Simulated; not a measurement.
Consider VSe2 (1T sheet).

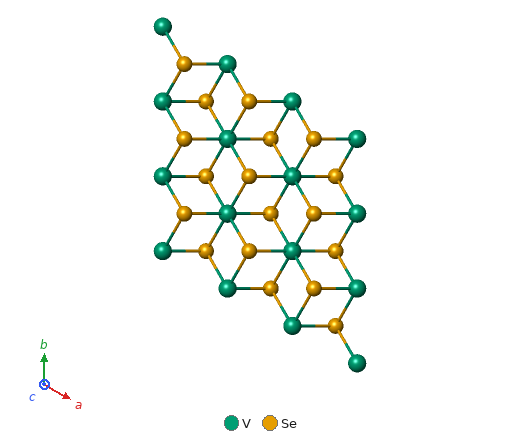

The structure (vanadium teal, selenium orange). 3×3×1 cells are drawn. Some periodic images of atoms are drawn too.

The cell holds 3 atoms: 1 V and 2 Se. Cell: a = 3.330 Å, b = 3.330 Å, c = 29.711 Å, α = 90.0°, β = 90.0°, γ = 120.0°. Vacuum lies along c.

```
V Se
1.0
     0.00000   -2.35496    2.35496
     2.35496    0.00000   -2.35496
    17.15388   17.15388   17.15388
V Se
1 2
Direct
  0.00000 0.00000 0.31900
  0.33333 0.66667 0.37216
  0.66667 0.33333 0.26583
```

The structure was relaxed with PBE. The structure was generated from a model, not taken from a measurement. The runs that relaxed it are not among those shown. The program's search for lower electronic states was switched off, so nothing shows that the state found is the lowest. PAW set soft_2, made with PBE.

A constrained-RPA run (non-magnetic PBE; V d + anion p, bands v7 to c4, 6×6×1 mesh, medium accuracy) builds 11 functions on bands 9.1 eV wide, with 13.0 electrons in the window. The bare on-site interaction is 18.2 eV and the bare J 0.62 eV.

Question: What U and J survive the screening?

On the V d shell, U = 9.07 eV (50 % of the bare value), U′ = 8.04 eV, J = 0.51 eV.

The parent state is non-magnetic and the interaction static (zero frequency); U depends on the window and the orbitals, so it belongs to this model alone. A window that holds the anion p bands defines a model with explicit ligands; its U belongs to that model and is not the U of DFT+U.

Measured cost: 4.2 min on 8 threads of Arm Neoverse V2, shared host (SCF and constrained RPA, PBE, VSe2, 3 atoms, k-mesh 12×12×1, cutoff 420 eV, screening k-mesh 6×6×1).

[Paths, hosts, dates, memory and timing lines, banners, echoed tables and standing remarks are left out of the program output.]

[Logs are printed without paths, hosts, clocks, repeated set-up lines and the standing remarks that a program may print on its own settings, such as how far it seeks lower states.]

[Runs of the session that timed out or met a known fault of the program may be left out.]

[Hosts, paths, dates, database ids (printed as entryN), source tags and the programs' standing remarks are cut or masked in the printed files.]
